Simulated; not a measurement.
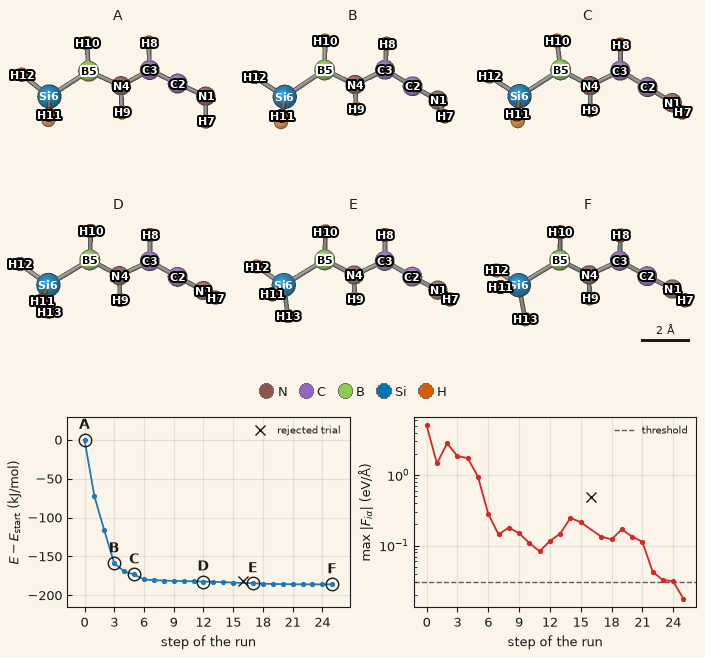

Frames of a relaxation of C$_{2}$H$_{7}$BN$_{2}$Si (coarse preliminary run), marked on the history of the run. The picture is a ball-and-stick view, seen face on.

The start comes from a force field.

Theory: RKS PBE-D4/def2-SVP.

Input file:
```yaml
crystal:
  periodic: [false, false, false]
  atoms:
    - {symbol: N, position_ang: [-0.186700, -3.635100, 1.362700]}
    - {symbol: C, position_ang: [0.283400, -2.521200, 0.914000]}
    - {symbol: C, position_ang: [0.790300, -1.414900, 0.452700]}
    - {symbol: N, position_ang: [0.073000, -0.294500, 0.104200]}
    - {symbol: B, position_ang: [0.615000, 0.979500, -0.434400]}
    - {symbol: Si, position_ang: [-0.524700, 2.499600, -0.899600]}
    - {symbol: H, position_ang: [-1.244600, -3.660800, 1.452800]}
    - {symbol: H, position_ang: [1.938900, -1.340000, 0.364100]}
    - {symbol: H, position_ang: [-1.036400, -0.349600, 0.243900]}
    - {symbol: H, position_ang: [1.786900, 1.088500, -0.510900]}
    - {symbol: H, position_ang: [-1.304800, 2.909400, 0.301000]}
    - {symbol: H, position_ang: [0.327500, 3.607300, -1.355000]}
    - {symbol: H, position_ang: [-1.497100, 2.097100, -1.980800]}
basis:
  gaussian: {orbitals: def2-SVP}
hamiltonian: {xc: pbe, dispersion: d4}
relax: {f_tol: 0.03, max_steps: 200}
```

Launched with:
```bash
dft run in.yaml --threads 4 --pin off --events-out ev --progress --plain --max-ram 10444MiB
```

> Describe the path.

The atom that moves furthest after the best rigid fit is H11 (1.05 Å). Largest moves by element: H 1.05 Å, N 0.63 Å, B 0.30 Å, C 0.24 Å, Si 0.03 Å. Near-neighbour distances that change, for instance: N4–H9 1.120 → 1.025 Å, N4–B5 1.486 → 1.407 Å, B5–Si6 1.956 → 2.017 Å, C3–H8 1.154 → 1.101 Å. Among the angles between lasting bonds that change: N1–C2–C3 178.3° → 171.5°, H11–Si6–H12 110.2° → 106.5°, Si6–B5–H10 119.5° → 123.1°. Among other motions, groups turn about B5–Si6 by about 60°. After 24 accepted moves (25 points after the start) the energy has fallen by 185.9 kJ/mol. Largest force component: 5.1 eV/Å at the start, 0.018 eV/Å at the end. The line search rejected the trial step at point 16 of the run, counted from 0. From step 0 to 3: H7 moves most (0.47 Å), energy −158.9 kJ/mol. From step 3 to 5: H10 moves most (0.24 Å), energy −14.3 kJ/mol. From step 5 to 12: H10 moves most (0.31 Å), energy −9.09 kJ/mol. From step 12 to 17: H12 moves most (0.36 Å), energy −2.22 kJ/mol. From step 17 to 25: H12 moves most (0.45 Å), energy −1.36 kJ/mol.

```json
{"step": "0", "E − E(0), kJ/mol": "0.00", "largest force component, eV/Å": "5.0693", "note": ""}
{"step": "1", "E − E(0), kJ/mol": "-72.70", "largest force component, eV/Å": "1.4633", "note": ""}
{"step": "2", "E − E(0), kJ/mol": "-116.54", "largest force component, eV/Å": "2.8203", "note": ""}
{"step": "3", "E − E(0), kJ/mol": "-158.93", "largest force component, eV/Å": "1.8608", "note": ""}
{"step": "4", "E − E(0), kJ/mol": "-169.16", "largest force component, eV/Å": "1.7442", "note": ""}
{"step": "5", "E − E(0), kJ/mol": "-173.18", "largest force component, eV/Å": "0.9469", "note": ""}
{"step": "6", "E − E(0), kJ/mol": "-179.58", "largest force component, eV/Å": "0.2806", "note": ""}
{"step": "7", "E − E(0), kJ/mol": "-180.55", "largest force component, eV/Å": "0.1439", "note": ""}
{"step": "8", "E − E(0), kJ/mol": "-180.94", "largest force component, eV/Å": "0.1800", "note": ""}
{"step": "9", "E − E(0), kJ/mol": "-181.39", "largest force component, eV/Å": "0.1500", "note": ""}
{"step": "10", "E − E(0), kJ/mol": "-181.64", "largest force component, eV/Å": "0.1083", "note": ""}
{"step": "11", "E − E(0), kJ/mol": "-181.95", "largest force component, eV/Å": "0.0831", "note": ""}
{"step": "12", "E − E(0), kJ/mol": "-182.28", "largest force component, eV/Å": "0.1164", "note": ""}
{"step": "13", "E − E(0), kJ/mol": "-182.59", "largest force component, eV/Å": "0.1477", "note": ""}
{"step": "14", "E − E(0), kJ/mol": "-182.99", "largest force component, eV/Å": "0.2476", "note": ""}
{"step": "15", "E − E(0), kJ/mol": "-183.60", "largest force component, eV/Å": "0.2140", "note": ""}
{"step": "16", "E − E(0), kJ/mol": "-181.82", "largest force component, eV/Å": "0.4904", "note": "rejected"}
{"step": "17", "E − E(0), kJ/mol": "-184.50", "largest force component, eV/Å": "0.1340", "note": ""}
{"step": "18", "E − E(0), kJ/mol": "-184.98", "largest force component, eV/Å": "0.1227", "note": ""}
{"step": "19", "E − E(0), kJ/mol": "-185.34", "largest force component, eV/Å": "0.1696", "note": ""}
{"step": "20", "E − E(0), kJ/mol": "-185.54", "largest force component, eV/Å": "0.1341", "note": ""}
{"step": "21", "E − E(0), kJ/mol": "-185.72", "largest force component, eV/Å": "0.1134", "note": ""}
{"step": "22", "E − E(0), kJ/mol": "-185.82", "largest force component, eV/Å": "0.0427", "note": ""}
{"step": "23", "E − E(0), kJ/mol": "-185.85", "largest force component, eV/Å": "0.0324", "note": ""}
{"step": "24", "E − E(0), kJ/mol": "-185.86", "largest force component, eV/Å": "0.0312", "note": ""}
{"step": "25", "E − E(0), kJ/mol": "-185.86", "largest force component, eV/Å": "0.0176", "note": ""}
```

Timing: the run behind this (13 atoms in its input) took 39 s of wall time on 4 threads of Arm Neoverse V1. The host was shared, so the time is rough. The program was a development build.
